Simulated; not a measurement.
# Bands of 1T-GeBr₂ monolayer along high-symmetry lines

1T-GeBr₂ monolayer, with a = 4.000 Å in the plane. The plot shows bands computed with PBE (a plane-wave cutoff of 420 eV and 18 × 18 × 1 k-points). Zero is the top of the valence band.

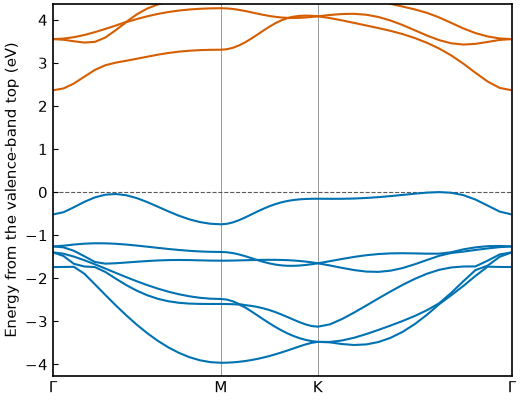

**Where on the path does the valence band peak?** Between Γ and K (about 38 % of the way from Γ).

**Where is the bottom of the conduction band?** At Γ.

**Is the gap on this path direct, and how large is it?** Indirect, 2.36 eV; the smallest vertical gap is 2.87 eV.

Gaps from PBE tend to fall short of measured ones, often by a third or more. The run leaves out spin–orbit coupling, which splits some of these bands by up to a few tenths of an eV.

Measured cost: 20 s on 2 threads of Arm Neoverse V1, shared host (SCF, bands and DOS, PBE-D3(BJ), GeBr2, 3 atoms, k-mesh 18×18×1, cutoff 420 eV).
